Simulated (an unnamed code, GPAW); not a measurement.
**Cutoff, mesh and smearing for a 10-layer slab of Ca(110)**

Aim: the settings at which the work function of a 10-layer slab of Ca(110) stops moving.

Method: unnamed-code plane waves; slab in vacuum with a dipole correction, relaxation, in the first sound run; inputs show where later runs differ, in GPAW 26.7.0 and the unnamed code.

## Step 1: The structure

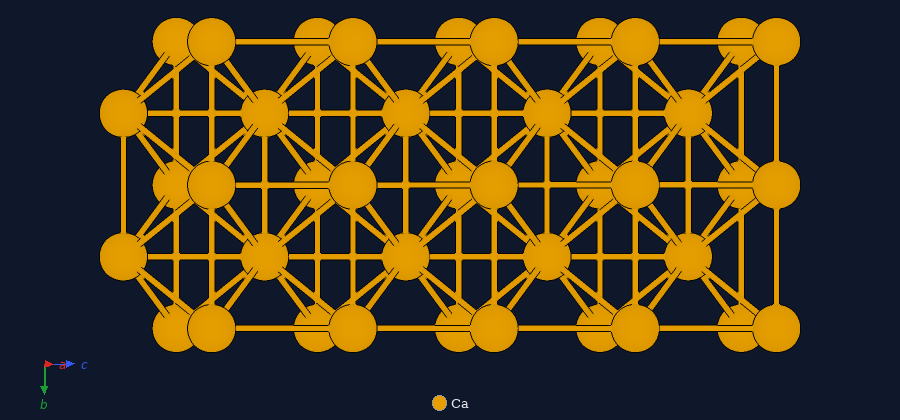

The cell as given, from the side, with the c axis across the page (calcium orange). 1×2×1 cells are drawn. Some periodic images of atoms are drawn too.

The cell holds 10 atoms: 10 Ca. Its edges and angles: a = 5.580 Å, b = 3.946 Å, c = 33.755 Å, α = 90.0°, β = 90.0°, γ = 90.0°. Vacuum lies along c.

## Step 2: Relaxation

Forces are removed first; all later runs use this geometry. The lowest 5 atoms are held at bulk positions and keep their forces.

Contents of input.yaml:

```yaml
crystal:
  lattice:
    - [5.58, 0.0, 0.0]
    - [0.0, 3.945655839, 0.0]
    - [0.0, 0.0, 33.7554512756]
  atoms:
    - { symbol: Ca, position: [0.5, 0.5, 0.2369987572] }
    - { symbol: Ca, position: [0.0, 0.0, 0.2954434778] }
    - { symbol: Ca, position: [0.5, 0.5, 0.3538881984] }
    - { symbol: Ca, position: [0.0, 0.0, 0.4123329191] }
    - { symbol: Ca, position: [0.5, 0.5, 0.4707776397] }
    - { symbol: Ca, position: [0.0, 0.0, 0.5292223603] }
    - { symbol: Ca, position: [0.5, 0.5, 0.5876670809] }
    - { symbol: Ca, position: [0.0, 0.0, 0.6461118016] }
    - { symbol: Ca, position: [0.5, 0.5, 0.7045565222] }
    - { symbol: Ca, position: [0.0, 0.0, 0.7630012428] }
kpoints:
  mp_grid: { grid: [6, 8, 1] }
hamiltonian:
  xc: pbe
scf:
  occupations: { method: fermi_dirac, width: 0.1 }
efield:
  axis: 3
  dipole_correction: true
  ramp_width: 0.05
relax:
  f_tol: 0.02
  max_steps: 60
  constraints: [{ sites: [0, 1, 2, 3, 4] }]
output:
  write_potential: true
  write_density: true
  volumetric_format: npy
```

On the command line:

```console
$ dft run input.yaml --threads 4 --pin off --max-ram 8192MiB --backend cpu --events-out ev --progress --plain --runs-dir out
```

Numbers of over 12 decimals in the logs are rounded to 6 here.

The program printed:

```text
Engine: dft, aarch64-unknown-linux-gnu
Pseudopotentials: kind: paw
Pseudopotential: Ca, paw, valence charge 10, recommended cutoff 420 eV (normal), Ca.paw
Functional definition: PBE
  parameter kappa = 0.804
  parameter beta = 0.066725
  exchange = pbe_x(kappa = kappa, mu = beta*pi^2/3)
  correlation = pbe_c(beta = beta)
Crystal: 10 atoms, lattice volume = 743.186 Å³
Basis set: ecut = 420 eV, 14587 PW (Γ), exchange–correlation on 80×54×480 points (8 copies of the dense FFT grid, shifted against one another)
Bands: 60, of which v1, the nominal top of the filled ones, is band 50 counted from 1 (49 counted from 0)
Symmetry: 4 space group operations
k-points: 20 of 48
Non-local potential: Ca, projectors of the file, l = 0: 3, l = 1: 2, l = 2: 2
PAW form: soft (Blöchl's): semilocal exchange-correlation on the pseudo side does not see the compensation charge
PAW one-centre angular grid: Ca, 110 points (default); XC on 64 Gauss nodes
Initial density: superposition of atomic densities (neutral atoms: chi_scale 0, normalization atom), corrected by the library's trained network
Initial wavefunctions: pseudopotential atomic-orbital guess
Functional: x = pbe(κ = 0.804, μ = 0.219515), c = pbe(β = 0.066725)
SCF iter   1: F=—  HF=-18167.429140 eV  |F-HF|=—  |Δ(HF+E_count)|=         —  Δρ=2.78e-3  dr2=5.65e0  ethr=1.77e-3  p=0.000 e·Å  D=4.65e-14 V/Å  ΔV_dip=-0.00 eV  dr2_dipole=2.82e-7  V_vac-E_F(+/−)=2.42/2.42 eV  ⟨swp⟩=15.4  Hψ=16036  notcnv=0
efield: sawtooth ramp at fractional position 0.9750 (placed from the atoms, in the widest stretch of the axis that holds none; the zero of the levels goes with the place), width 0.0500; the density the first Hamiltonian is built on has a dipole p = 0.000 e·Å; the dipole correction subtracts the counter field D = 4.65e-14 V/Å, which shifts the + side's vacuum level by -0.00 eV against the − side's; the planar-averaged density in the ramp window peaks in size at 2.5e-5 e/Å³
automatic band count: the SCF goes on with 70 bands, as 60 were too few: the levels above may hold too much charge
preconditioner: auto → LDOS  [metal: Δε(μ)=0.009 eV  Ē_g=2.323 eV  σ=0.100 eV  W_gap=0.02  n_scr=84 (ndim 8)  ℏωp=6.1 eV  f_vac=0.361  D(μ)=13.63/eV (n_scr^D=66)  β→1.0]
SCF iter   2: F=—  HF=-18167.321929 eV  |F-HF|=—  |Δ(HF+E_count)|=   1.07e-1  Δρ=7.87e-4  dr2=1.97e-2  ethr=1.77e-3  p=-0.000 e·Å  D=-1.66e-5 V/Å  ΔV_dip=0.00 eV  dr2_dipole=3.97e-7  V_vac-E_F(+/−)=2.70/2.70 eV  ⟨swp⟩=2.0  Hψ=1658  notcnv=0
SCF iter   3: F=—  HF=-18167.322955 eV  |F-HF|=—  |Δ(HF+E_count)|=   1.03e-3  Δρ=6.97e-4  dr2=1.52e-2  ethr=1.97e-5  p=0.000 e·Å  D=5.20e-6 V/Å  ΔV_dip=-0.00 eV  dr2_dipole=2.26e-7  V_vac-E_F(+/−)=2.76/2.76 eV  ⟨swp⟩=2.0  Hψ=2288  notcnv=0
SCF iter   4: F=—  HF=-18167.321632 eV  |F-HF|=—  |Δ(HF+E_count)|=   1.32e-3  Δρ=1.49e-4  dr2=4.37e-4  ethr=1.52e-5  p=0.000 e·Å  D=2.50e-6 V/Å  ΔV_dip=-0.00 eV  dr2_dipole=3.36e-8  V_vac-E_F(+/−)=2.78/2.78 eV  ⟨swp⟩=2.0  Hψ=1594  notcnv=0
SCF iter   5: F=—  HF=-18167.321557 eV  |F-HF|=—  |Δ(HF+E_count)|=   7.45e-5  Δρ=3.38e-5  dr2=3.59e-5  ethr=4.37e-7  p=0.000 e·Å  D=3.36e-6 V/Å  ΔV_dip=-0.00 eV  dr2_dipole=9.03e-11  V_vac-E_F(+/−)=2.80/2.80 eV  ⟨swp⟩=2.0  Hψ=2377  notcnv=0
SCF iter   6: F=-18167.321573 eV  HF=-18167.321574 eV  |F-HF|=6.30e-7  |Δ(HF+E_count)|=   1.64e-5  Δρ=1.44e-5  dr2=2.89e-6  ethr=1.00e-8  p=0.000 e·Å  D=4.63e-7 V/Å  ΔV_dip=-0.00 eV  dr2_dipole=1.08e-9  V_vac-E_F(+/−)=2.81/2.81 eV  ⟨swp⟩=13.8  Hψ=12851  notcnv=0
SCF 1 converged in 6 iterations: F = -18167.321573 eV  dr2 = 2.89e-6
  greatest PAW one-centre occupation: 0.996 electrons in one spin orbital (limit 2), on the Ca atom at site 0 (counted from 0), in its partial waves of l = 0
relax step   1: F+E_penalty+E_count = -18167.32157290 eV  Δ(F+E_penalty+E_count) = +0.000e0 eV  max|allowed force component| = 1.230e-1 eV/Å  Δτ_max = 0.0000 Å  (6 SCF iters, dr2 threshold 1.00e-5 eV, accepted)
Bands: 70, of which v1, the nominal top of the filled ones, is band 50 counted from 1 (49 counted from 0)
Initial density: handed on by an earlier stage of this run
Initial wavefunctions: those handed on with the density
iter 1 solved again at ethr=5.18e-4 eV; its pass at ethr=3.10e-3 eV (dr2=5.18e-1 eV) is discarded
SCF iter   1: F=—  HF=-18167.332667 eV  |F-HF|=—  |Δ(HF+E_count)|=         —  Δρ=8.24e-4  dr2=8.54e-2  ethr=5.18e-4  p=0.000 e·Å  D=4.82e-7 V/Å  ΔV_dip=-0.00 eV  dr2_dipole=1.71e-6  V_vac-E_F(+/−)=2.81/2.82 eV  ⟨swp⟩=1.0  Hψ=5023  notcnv=0
efield: sawtooth ramp at fractional position 0.9750 (handed on by an earlier solve), width 0.0500; the density the first Hamiltonian is built on has a dipole p = 0.000 e·Å; the dipole correction subtracts the counter field D = 4.82e-7 V/Å, which shifts the + side's vacuum level by -0.00 eV against the − side's; the planar-averaged density in the ramp window peaks in size at 3.7e-6 e/Å³
eigensolver tolerance schedule: the retry pair's looser diagonalisation over-reported the residual by 5.07 of it (diagonalisation noise at an unbounded share of the residual, at the tolerance the schedule requests for it); recorded, not acted on — ethr = c·dr2/N_el stays at c = 1.0e-1
preconditioner: auto → LDOS  [metal: Δε(μ)=0.009 eV  Ē_g=2.339 eV  σ=0.100 eV  W_gap=0.02  n_scr=84 (ndim 8)  ℏωp=6.1 eV  f_vac=0.363  D(μ)=13.45/eV (n_scr^D=66)  β→1.0]
SCF iter   2: F=—  HF=-18167.330438 eV  |F-HF|=—  |Δ(HF+E_count)|=   2.23e-3  Δρ=3.22e-4  dr2=2.15e-3  ethr=8.54e-5  p=0.005 e·Å  D=1.19e-3 V/Å  ΔV_dip=-0.04 eV  dr2_dipole=7.15e-4  V_vac-E_F(+/−)=2.77/2.81 eV  ⟨swp⟩=1.5  Hψ=1415  notcnv=0
SCF iter   3: F=—  HF=-18167.330329 eV  |F-HF|=—  |Δ(HF+E_count)|=   1.09e-4  Δρ=1.78e-4  dr2=5.92e-4  ethr=2.15e-6  p=0.002 e·Å  D=4.10e-4 V/Å  ΔV_dip=-0.01 eV  dr2_dipole=3.34e-6  V_vac-E_F(+/−)=2.79/2.81 eV  ⟨swp⟩=2.0  Hψ=2392  notcnv=0
SCF iter   4: F=—  HF=-18167.330190 eV  |F-HF|=—  |Δ(HF+E_count)|=   1.39e-4  Δρ=4.91e-5  dr2=5.64e-5  ethr=5.92e-7  p=0.001 e·Å  D=2.50e-4 V/Å  ΔV_dip=-0.01 eV  dr2_dipole=1.58e-6  V_vac-E_F(+/−)=2.80/2.81 eV  ⟨swp⟩=2.0  Hψ=2144  notcnv=0
SCF iter   5: F=—  HF=-18167.330196 eV  |F-HF|=—  |Δ(HF+E_count)|=   5.80e-6  Δρ=1.61e-5  dr2=5.64e-6  ethr=5.64e-8  p=0.000 e·Å  D=6.98e-5 V/Å  ΔV_dip=-0.00 eV  dr2_dipole=4.90e-7  V_vac-E_F(+/−)=2.81/2.81 eV  ⟨swp⟩=2.0  Hψ=2354  notcnv=0
SCF iter   6: F=-18167.330196 eV  HF=-18167.330196 eV  |F-HF|=2.74e-7  |Δ(HF+E_count)|=   6.82e-7  Δρ=6.17e-6  dr2=7.16e-7  ethr=9.46e-10  p=-0.000 e·Å  D=-2.18e-6 V/Å  ΔV_dip=0.00 eV  dr2_dipole=4.27e-8  V_vac-E_F(+/−)=2.81/2.81 eV  ⟨swp⟩=11.6  Hψ=10377  notcnv=0
SCF 2 converged in 6 iterations: F = -18167.330196 eV  dr2 = 7.16e-7
  Residual-converged pass: ⟨swp⟩=1.1  Hψ=1485  notcnv=0  max |occ|·‖R‖ = 7.1e-9 eV (tolerance 1.0e-8 eV)  dr2=7.16e-7  dr2_onsite=2.26e-8  max |Δocc| = 7.8e-11
  greatest PAW one-centre occupation: 0.996 electrons in one spin orbital (limit 2), on the Ca atom at site 9 (counted from 0), in its partial waves of l = 0
relax step   2: F+E_penalty+E_count = -18167.33019604 eV  Δ(F+E_penalty+E_count) = -8.623e-3 eV  max|allowed force component| = 7.748e-2 eV/Å  Δτ_max = 0.1015 Å  (6 SCF iters, dr2 threshold 9.46e-7 eV, accepted)
SCF iter   1: F=—  HF=-18167.329379 eV  |F-HF|=—  |Δ(HF+E_count)|=         —  Δρ=1.16e-3  dr2=2.45e-1  ethr=1.64e-3  p=-0.000 e·Å  D=-2.21e-6 V/Å  ΔV_dip=0.00 eV  dr2_dipole=4.83e-2  V_vac-E_F(+/−)=2.82/2.82 eV  ⟨swp⟩=5.7  Hψ=3869  notcnv=0
efield: sawtooth ramp at fractional position 0.9750 (handed on by an earlier solve), width 0.0500; the density the first Hamiltonian is built on has a dipole p = -0.000 e·Å; the dipole correction subtracts the counter field D = -2.21e-6 V/Å, which shifts the + side's vacuum level by +0.00 eV against the − side's; the planar-averaged density in the ramp window peaks in size at 3.7e-6 e/Å³
preconditioner: auto → LDOS  [metal: Δε(μ)=0.021 eV  Ē_g=2.362 eV  σ=0.100 eV  W_gap=0.05  n_scr=84 (ndim 8)  ℏωp=6.1 eV  f_vac=0.367  D(μ)=13.39/eV (n_scr^D=66)  β→1.0]
SCF iter   2: F=—  HF=-18167.336548 eV  |F-HF|=—  |Δ(HF+E_count)|=   7.17e-3  Δρ=6.41e-4  dr2=1.23e-1  ethr=2.45e-4  p=0.003 e·Å  D=7.88e-4 V/Å  ΔV_dip=-0.03 eV  dr2_dipole=8.59e-2  V_vac-E_F(+/−)=2.79/2.82 eV  ⟨swp⟩=1.4  Hψ=1637  notcnv=0
SCF iter   3: F=—  HF=-18167.334697 eV  |F-HF|=—  |Δ(HF+E_count)|=   1.85e-3  Δρ=2.30e-4  dr2=1.52e-2  ethr=1.23e-4  p=0.001 e·Å  D=1.78e-4 V/Å  ΔV_dip=-0.01 eV  dr2_dipole=1.03e-2  V_vac-E_F(+/−)=2.81/2.81 eV  ⟨swp⟩=1.0  Hψ=1400  notcnv=0
SCF iter   4: F=—  HF=-18167.334748 eV  |F-HF|=—  |Δ(HF+E_count)|=   5.02e-5  Δρ=2.18e-4  dr2=8.46e-4  ethr=1.52e-5  p=0.000 e·Å  D=7.08e-5 V/Å  ΔV_dip=-0.00 eV  dr2_dipole=2.10e-4  V_vac-E_F(+/−)=2.80/2.81 eV  ⟨swp⟩=1.1  Hψ=1403  notcnv=0
SCF iter   5: F=—  HF=-18167.334620 eV  |F-HF|=—  |Δ(HF+E_count)|=   1.27e-4  Δρ=3.56e-5  dr2=3.00e-4  ethr=8.46e-7  p=-0.000 e·Å  D=-4.46e-5 V/Å  ΔV_dip=0.00 eV  dr2_dipole=1.94e-4  V_vac-E_F(+/−)=2.81/2.81 eV  ⟨swp⟩=2.0  Hψ=2039  notcnv=0
SCF iter   6: F=—  HF=-18167.334617 eV  |F-HF|=—  |Δ(HF+E_count)|=   3.80e-6  Δρ=1.44e-5  dr2=1.77e-5  ethr=3.00e-7  p=-0.001 e·Å  D=-1.23e-4 V/Å  ΔV_dip=0.00 eV  dr2_dipole=9.64e-6  V_vac-E_F(+/−)=2.81/2.81 eV  ⟨swp⟩=1.1  Hψ=1402  notcnv=0
SCF iter   7: F=—  HF=-18167.334524 eV  |F-HF|=—  |Δ(HF+E_count)|=   9.27e-5  Δρ=5.88e-6  dr2=4.17e-7  ethr=1.77e-8  p=-0.001 e·Å  D=-1.54e-4 V/Å  ΔV_dip=0.01 eV  dr2_dipole=1.06e-7  V_vac-E_F(+/−)=2.81/2.81 eV  ⟨swp⟩=2.0  Hψ=1835  notcnv=0
SCF iter   8: F=-18167.334524 eV  HF=-18167.334524 eV  |F-HF|=3.90e-9  |Δ(HF+E_count)|=   5.61e-8  Δρ=1.20e-6  dr2=2.88e-8  ethr=1.00e-10  p=-0.001 e·Å  D=-1.63e-4 V/Å  ΔV_dip=0.01 eV  dr2_dipole=2.45e-9  V_vac-E_F(+/−)=2.81/2.81 eV  ⟨swp⟩=10.4  Hψ=9156  notcnv=0
SCF 3 converged in 8 iterations: F = -18167.334524 eV  dr2 = 2.88e-8
relax step   3: F+E_penalty+E_count = -18167.33452379 eV  Δ(F+E_penalty+E_count) = -4.328e-3 eV  max|allowed force component| = 1.507e-2 eV/Å  Δτ_max = 0.1477 Å  (8 SCF iters, accepted)
NSCF: frozen V_eff on 20 k-points
the band table was solved once a step of the walk had ended and its energy, with any forces and stress, was formed, with the checks that follow a solve (7628 applications of the Hamiltonian). They found nothing against the state; the energy, forces and stress were not computed again (output.eigenvalues in the input reference)
WARN: The output density's exchange-correlation potential varies sharply where the density is thin. Do not read a vacuum level from v_tot or v_xc, or from such a field of the output density. On a cell that repeats whose density bears no net charge and no dipole along the vacuum's axis use v_es (v_loc + v_h of the components); under efield.dipole_correction with no amplitude use v_es + v_field, which holds any externa [...]
SCF converged after 8 iterations
Free energy (F): -18167.334524 eV
Harris-Foulkes:  -18167.334524 eV  (|F-HF|=3.90e-9)
Internal energy: -18166.899945 eV  (E = F + TS)
E sigma→0 (E₀):  -18167.117235 eV
Entropy (-TS):   -0.434578 eV (-43.458 meV/atom)
Fermi energy:    1.681668 eV
Dipole field:    D = -0.000128 V/Å  (p = -0.000527 e·Å, saw-weighted, corrected)
Work function:   Φ+ = 2.8127 eV   Φ− = 2.8084 eV
Levels:          The Fermi level and band energies are counted from a zero that moves with the ramp; work functions are not
--- Per-component energies (eV) ---
  E_band       = -2093.419886
  E_kinetic    = 2750.555882
  E_local      = -50212.193837  (includes V_loc(G=0)·N_el)
  E_nonlocal   = 636.400489
  E_hartree    = 23533.082579
  E_xc         = -1355.968448
  E_vxc        = -1689.856305  (∫ρ·V_xc dr)
  E_paw        = -8582.209312  (= ΣΔE_a)
  E_vpaw       = -644.491650  (= ΣTr[D̂ρ^β])
  E_aug_tail   = -0.000061  (compensation charges beyond the density's cutoff)
  E_efield     = 0.000000  (sawtooth field / dipole correction)
  E_vefield    = -0.000777  (∫n·V_field dr)
  E_ewald      = 15063.432763
  E_smearing   = -0.434578  (= −TS)
  E_closure    = 0.000000  (closes the sum)
  Σ components = -18167.334524   (vs F -18167.334524, Δ=0.00e0)
--- Forces (eV/Å), atoms counted from 1 ---
  atom   1  Ca     0.00000000     0.00000000     0.12347672
  atom   2  Ca     0.00000000     0.00000000     0.01434497
  atom   3  Ca    -0.00000000     0.00000000    -0.07218399
  atom   4  Ca    -0.00000000     0.00000000    -0.01801654
  atom   5  Ca    -0.00000000     0.00000000    -0.05404843
  atom   6  Ca     0.00000000     0.00000000     0.00564164
  atom   7  Ca     0.00000000     0.00000000     0.00525147
  atom   8  Ca    -0.00000000     0.00000000    -0.01506987
  atom   9  Ca    -0.00000000     0.00000000    -0.00224624
  atom  10  Ca     0.00000000     0.00000000     0.01284391
  max |Σ_I F_I| component: 6.38e-6 eV/Å
--- Band table (eV; the first three rows and the last of 20) ---
  k-point 0: bands = [... 46 lower, 1.0983, 1.3003, 1.5099, 1.6556, 1.8512, 2.0477, 2.2579, 2.3122, ... 16 higher]
  k-point 1: bands = [... 46 lower, 1.2152, 1.4343, 1.6176, 1.7231, 1.9646, 2.1123, 2.2685, 2.3708, ... 16 higher]
  k-point 2: bands = [... 46 lower, 1.4832, 1.7298, 1.8137, 1.8390, 2.1121, 2.1893, 2.2038, 2.2924, ... 16 higher]
  k-point 19: bands = [... 46 lower, 1.4690, 1.4851, 1.5185, 1.5228, 1.6056, 1.6072, 1.7551, 1.7560, ... 16 higher]
--- Relaxed structure (3 steps of the walk, 3 accepted, 0 SCFs on fresh bases) ---
  F+E_penalty+E_count = -18167.33452379 eV   max|allowed force component| = 1.507e-2 eV/Å
  atoms:
    - { symbol: Ca, position: [0.5, 0.5, 0.236999] }
    - { symbol: Ca, position: [0.0, 0.0, 0.295443] }
    - { symbol: Ca, position: [0.5, 0.5, 0.353888] }
    - { symbol: Ca, position: [0.0, 0.0, 0.4123329191] }
    - { symbol: Ca, position: [0.5, 0.5, 0.470778] }
    - { symbol: Ca, position: [-1.3270947161094116e-18, 0.0, 0.527905] }
    - { symbol: Ca, position: [0.5, 0.5, 0.585419] }
    - { symbol: Ca, position: [-2.4914556762159847e-18, 0.0, 0.643639] }
    - { symbol: Ca, position: [0.5, 0.5, 0.700049] }
    - { symbol: Ca, position: [-7.438910734781499e-18, 0.0, 0.755617] }
```

The job ended after 81 s (4 threads of Arm Neoverse V1, shared host; peak memory 1.7 GiB).

Step by step:

```tsv
step	energy less that of the first step (eV)	largest force component (eV/Å)
1	0.0000	0.1230
2	-0.0086	0.0775
3	-0.0130	0.0151
```

Forces are held to the 4 operations that the run works with; a distortion that breaks them can't arise in this run.

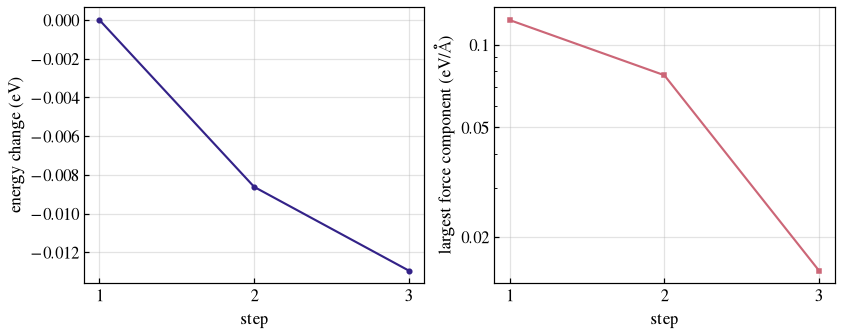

Energy and largest force along the relaxation.

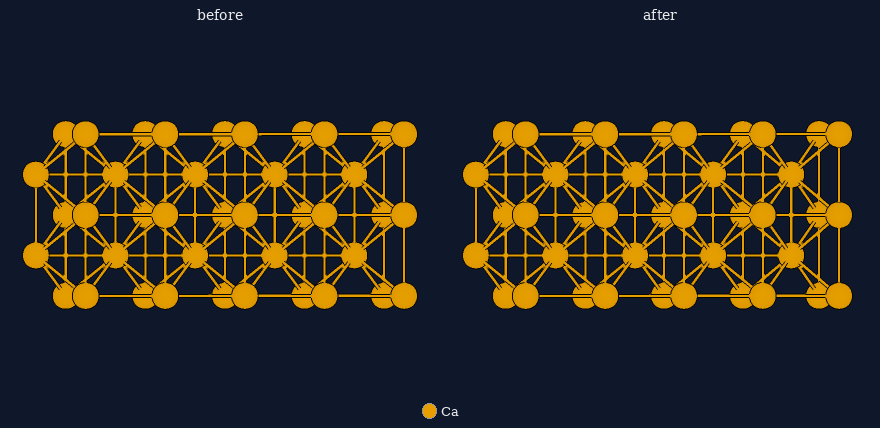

The structure before and after the relaxation, drawn at the same scale.

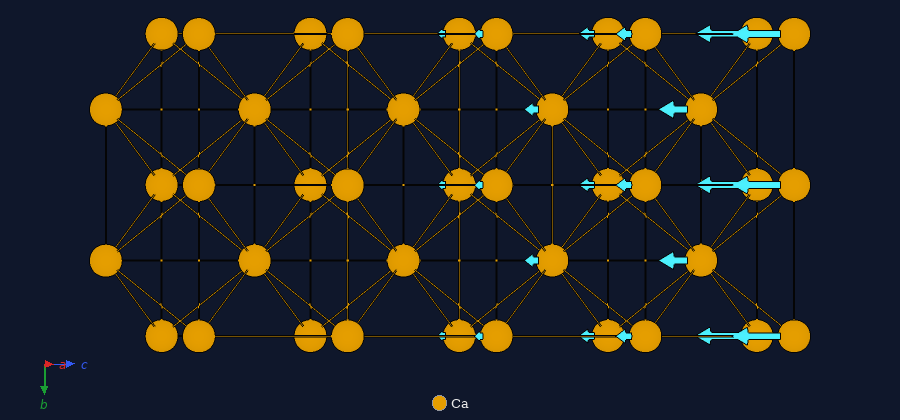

Displacements in the relaxation, exaggerated; the longest in the cell stands for 0.25 Å. 1×2×1 cells are drawn. Some periodic images of atoms are drawn too.

The atoms that moved most (Å):

```tsv
atom	dx	dy	dz	length
Ca10	0.000	0.000	-0.249	0.249
Ca9	0.000	0.000	-0.152	0.152
Ca8	0.000	0.000	-0.083	0.083
Ca7	0.000	0.000	-0.076	0.076
Ca6	0.000	0.000	-0.044	0.044
```

The relaxed structure:

```cif
data_structure
_symmetry_space_group_name_H-M 'P 1'
_symmetry_Int_Tables_number 1
_cell_length_a 5.5800
_cell_length_b 3.9457
_cell_length_c 33.7555
_cell_angle_alpha 90.000
_cell_angle_beta 90.000
_cell_angle_gamma 90.000
_cell_volume 743.19
loop_
_atom_site_label
_atom_site_type_symbol
_atom_site_fract_x
_atom_site_fract_y
_atom_site_fract_z
_atom_site_occupancy
Ca1 Ca 0.50000 0.50000 0.23700 1
Ca2 Ca 0.00000 0.00000 0.29544 1
Ca3 Ca 0.50000 0.50000 0.35389 1
Ca4 Ca 0.00000 0.00000 0.41233 1
Ca5 Ca 0.50000 0.50000 0.47078 1
Ca6 Ca 0.00000 0.00000 0.52791 1
Ca7 Ca 0.50000 0.50000 0.58542 1
Ca8 Ca 0.00000 0.00000 0.64364 1
Ca9 Ca 0.50000 0.50000 0.70005 1
Ca10 Ca 0.00000 0.00000 0.75562 1
```

Numbers from this step:

```yaml
free_energy: -18167.3345 eV
smearing_term_ts: 0.4346 eV
symmetry_operations: 4
upper_work_function: 2.813 eV
lower_work_function: 2.808 eV
dipole_along_the_normal: -5.27e-4 e·Å
dipole_field: -1.28e-4 V/Å
vacuum_level_above: 4.494 eV
vacuum_level_below: 4.490 eV
```

(Part 1 of 3 ends here.)

[Logs are printed without paths, hosts, clocks, repeated set-up lines and the standing remarks that a program may print on its own settings, such as how far it seeks lower states.]

[Hosts, paths, dates, database ids (printed as entryN), source tags and the programs' standing remarks are cut or masked in the printed files.]
